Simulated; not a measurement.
# Band gap in an electric field: 1T-CdCl₂ three layers, AA

Runs of 1T-CdCl₂ three layers, AA, by PBE; each point is a run of its own.

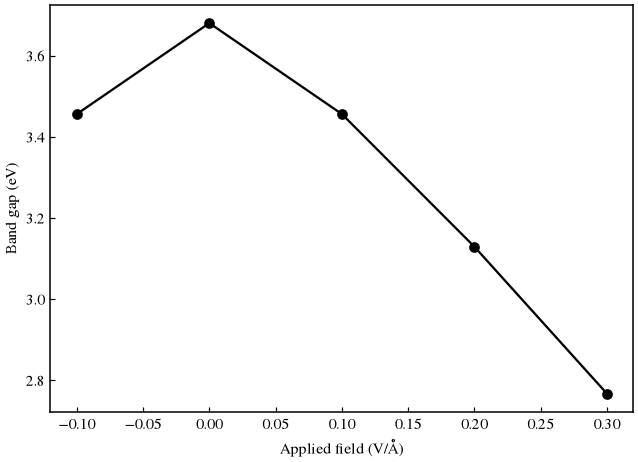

Without a field the gap is 3.68 eV; at 0.3 V/Å it is 2.77 eV.

Values given without a source come from calculations.

Wall times in the study that this comes from, which may hold more runs than are used here (PBE-D3(BJ), CdCl2, 9 atoms, k-mesh 12×12×1, cutoff 420 eV), all on 4 threads of Intel Xeon at 2.50GHz (Skylake/Cascade Lake), shared host:

| run | runs | wall time |
| --- | --- | --- |
| SCF, bands and DOS | 1 | 46 s |
| SCF and bands | 4 | 52 to 58 s each |
